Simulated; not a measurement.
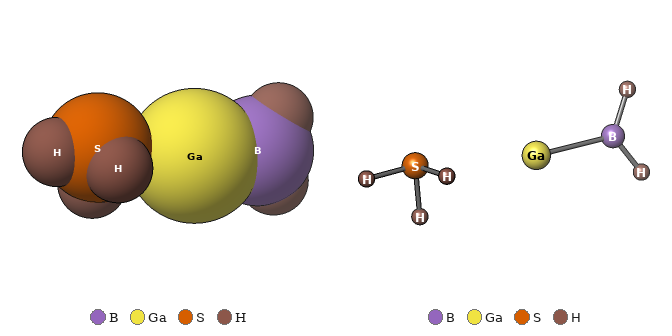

The picture comes from a calculation with the program.

Two views of one molecule.

Charge +1, singlet.

Identify the structure.

The species is BGaH₅S⁺. Judged by distances it falls into 2 fragments: BGaH2, H3S. Coordination: 1 B trigonal planar; 1 S trigonal pyramidal.

The PBE0-D4/def2-TZVP run behind this (8 atoms in its input) took 10 s of wall time on 2 threads of Intel Xeon 6975P-C. The host was shared, and the program was a development build.
